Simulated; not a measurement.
# The crystal structure of HgO

HgO in the tetragonal space group P4/nmm, with a = 4.369 Å and c = 3.208 Å. The picture shows the structure after relaxing cell and atoms with PBEsol.

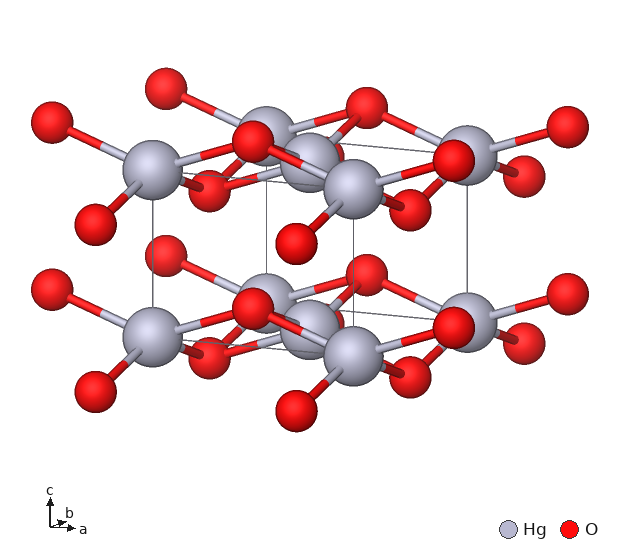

Atoms beyond the cell are drawn where they complete the neighbours of those inside.

Each Hg has four O neighbours, 2.30 Å away. Each O is bound to four Hg. The bonds drawn link the atoms into layers; none run from one layer to the next.

With 2 formula units in a cell of 61.2 Å³ the density is 11.75 g/cm³. The structure was constructed for the calculation and doesn't come from an experiment.

Run time: 10 s on 4 threads of Intel Xeon 6975P-C (Granite Rapids), shared host (cell relaxation, PBEsol, HgO, 4 atoms, k-mesh 8×8×12, cutoff 420 eV).
